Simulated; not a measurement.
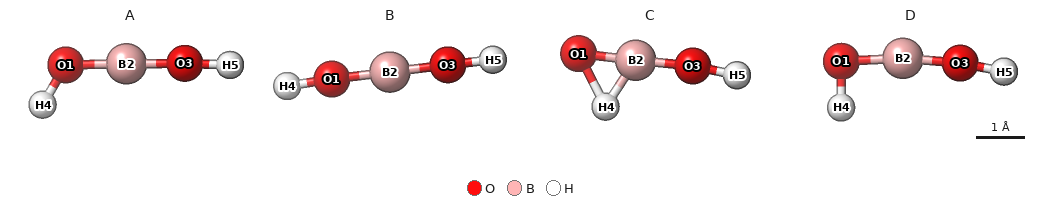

4 geometries from one relaxation of BH2O2 (charge +1), in shuffled order. A ball-and-stick model, seen face on.

The run was meant to prepare an end point of a later path (hydrogen shift) calculation, from a guessed geometry; whether the relaxed structure still is that end point isn't judged here.

Method: UKS PBE0/6-31G. Set-up: collinear spin; force threshold 0.02 eV/Å; at most 50 steps.

Put them in the order of the run, from the start to the converged end.

C, D, A, B. They are steps 0, 3, 5, 8, at +95.9 kcal/mol, +25.4 kcal/mol, +6.43 kcal/mol relative to the last. Over 8 geometry steps the energy falls by 95.9 kcal/mol. The largest force component goes from 8.2 to 0.0059 eV/Å. The atom that moves furthest after the best rigid fit is H4 (1.32 Å). By element the largest moves are H 1.32 Å, O 0.61 Å, B 0.39 Å. Near-neighbour distances that change, for instance: B2–H4 1.170 → 2.203 Å, O1–H4 1.260 → 0.961 Å, B2–O3 1.224 → 1.243 Å, O3–H5 0.956 → 0.961 Å. Bonds break: B2–H4 (1.17 → 2.20 Å). Bond angles that change, for instance: B2–O1–H4 56.2° → 178.0°, B2–O3–H5 173.5° → 179.4°. The run took 16 s on 1 thread of Intel(R) Xeon(R) Processor @ 2.70GHz, on a shared host, peak memory 0.12 GiB.
